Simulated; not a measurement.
**Zr$_{2}$SiGeF$_{6}$: density, localisation and related maps**

```yaml
crystal:
  lattice:
    - [8.77793, 0.00000, 0.00000]
    - [0.00000, 8.77793, 0.00000]
    - [0.00000, 0.00000, 8.77793]
  atoms:
    - { symbol: Zr, position: [0.25000, 0.25000, 0.25000] }
    - { symbol: Zr, position: [0.75000, 0.75000, 0.25000] }
    - { symbol: Zr, position: [0.75000, 0.25000, 0.75000] }
    - { symbol: Zr, position: [0.25000, 0.75000, 0.75000] }
    - { symbol: Zr, position: [0.75000, 0.25000, 0.25000] }
    - { symbol: Zr, position: [0.25000, 0.75000, 0.25000] }
    - { symbol: Zr, position: [0.25000, 0.25000, 0.75000] }
    - { symbol: Zr, position: [0.75000, 0.75000, 0.75000] }
    - { symbol: Si, position: [0.50000, 0.00000, 0.00000] }
    - { symbol: Si, position: [0.00000, 0.50000, 0.00000] }
    - { symbol: Si, position: [0.00000, 0.00000, 0.50000] }
    - { symbol: Si, position: [0.50000, 0.50000, 0.50000] }
    - { symbol: Ge, position: [0.00000, 0.00000, 0.00000] }
    - { symbol: Ge, position: [0.50000, 0.50000, 0.00000] }
    - { symbol: Ge, position: [0.50000, 0.00000, 0.50000] }
    - { symbol: Ge, position: [0.00000, 0.50000, 0.50000] }
    - { symbol: F, position: [0.30725, 0.00000, 0.00000] }
    - { symbol: F, position: [0.80725, 0.50000, 0.00000] }
    - { symbol: F, position: [0.80725, 0.00000, 0.50000] }
    - { symbol: F, position: [0.30725, 0.50000, 0.50000] }
    - { symbol: F, position: [0.69275, 0.00000, 0.00000] }
    - { symbol: F, position: [0.19275, 0.50000, 0.00000] }
    - { symbol: F, position: [0.19275, 0.00000, 0.50000] }
    - { symbol: F, position: [0.69275, 0.50000, 0.50000] }
    - { symbol: F, position: [0.00000, 0.30725, 0.00000] }
    - { symbol: F, position: [0.50000, 0.80725, 0.00000] }
    - { symbol: F, position: [0.50000, 0.30725, 0.50000] }
    - { symbol: F, position: [0.00000, 0.80725, 0.50000] }
    - { symbol: F, position: [0.50000, 0.19275, 0.00000] }
    - { symbol: F, position: [0.00000, 0.69275, 0.00000] }
    - { symbol: F, position: [0.00000, 0.19275, 0.50000] }
    - { symbol: F, position: [0.50000, 0.69275, 0.50000] }
    - { symbol: F, position: [0.00000, 0.00000, 0.30725] }
    - { symbol: F, position: [0.50000, 0.50000, 0.30725] }
    - { symbol: F, position: [0.50000, 0.00000, 0.80725] }
    - { symbol: F, position: [0.00000, 0.50000, 0.80725] }
    - { symbol: F, position: [0.50000, 0.00000, 0.19275] }
    - { symbol: F, position: [0.00000, 0.50000, 0.19275] }
    - { symbol: F, position: [0.00000, 0.00000, 0.69275] }
    - { symbol: F, position: [0.50000, 0.50000, 0.69275] }
```

Space group Fm-3m; a structure generated by program, which may or may not match a known phase; the SCF solution may not be the lowest one; the program warned that another magnetic order may lie lower; spin-polarised.

Theory: DFT PBE, scalar-relativistic, plane waves, PAW.

The density is the valence pseudo-density of a PAW calculation; it isn't the true density close to the nuclei.

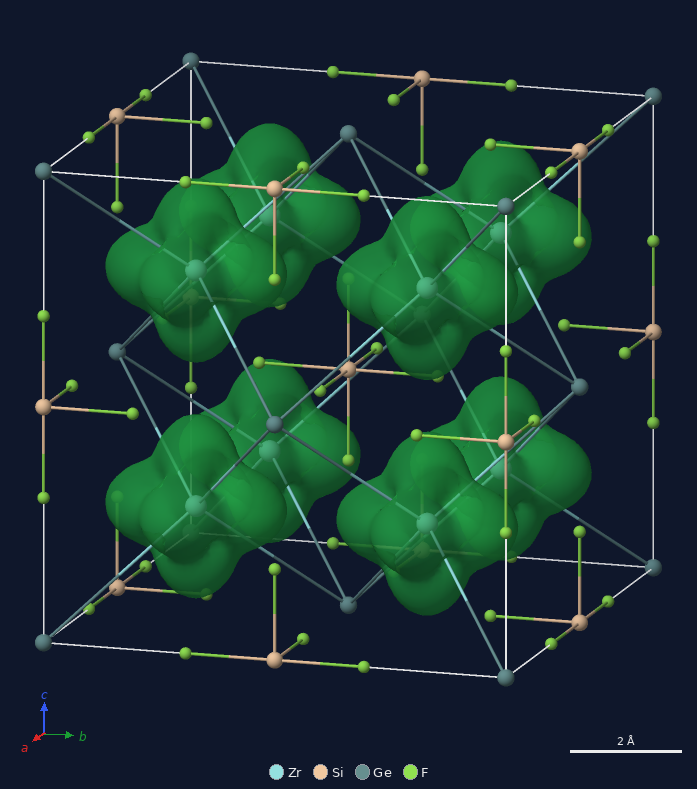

Figure 1. Isosurface of the spin density at +0.04 e/Å³ (green), seen slightly off an axis. Sticks mark near contacts.

> Which atoms carry the moments, and with what signs?

The largest spin moments sit on Zr: +1.1 μB (×8) in one cell of 40 atoms, with smaller moments on Ge (up to −0.13 μB): parallel main moments in this solution. The cell of the calculation (10 atoms) carries 2.9 μB of net spin moment.

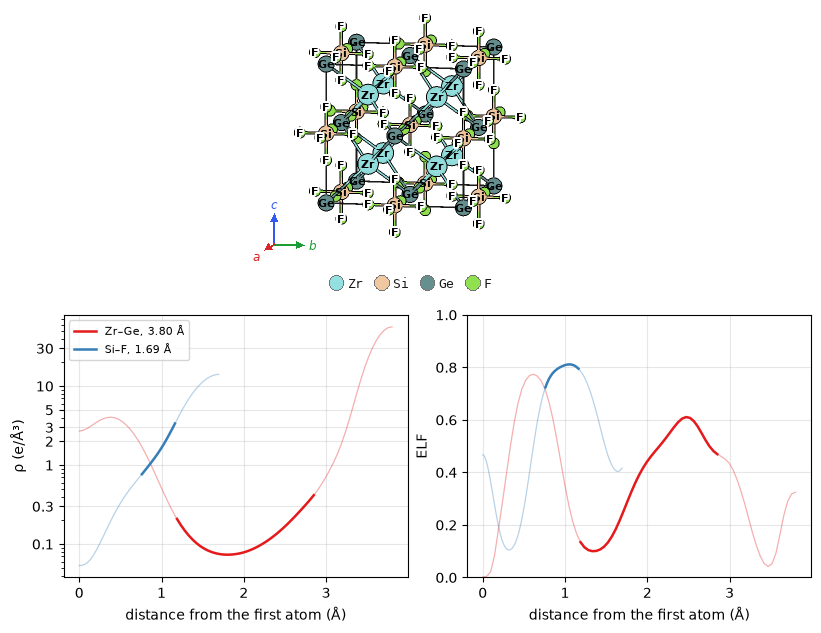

Figure 2. Valence pseudo-density and electron localisation function along straight lines between neighbouring atoms. Thin, pale parts lie inside the atomic spheres. The structure is drawn too.

> What can be read from the curves?

Zr–Ge (3.80 Å): ρ at the midpoint is about 0.07 e/Å³; the ELF peaks at about 0.60 in the valence shell of Ge, 1.3 Å from its nucleus, and drops to about 0.10 between the two atoms.
Si–F (1.69 Å): ρ at the midpoint is about 0.99 e/Å³; the ELF peaks at about 0.80 between the atoms.

Cost: the PBE cell relaxation behind this (10 atoms in its input) took 5.1 min (wall time) on one thread of Arm Neoverse V2, with a peak memory of 0.75 GiB. Command: `dft run input.yaml --threads 1 --pin off --max-ram 2048MiB --backend cpu --events-out ev --progress --plain --runs-dir out`. The host was shared, and the program was a development build.
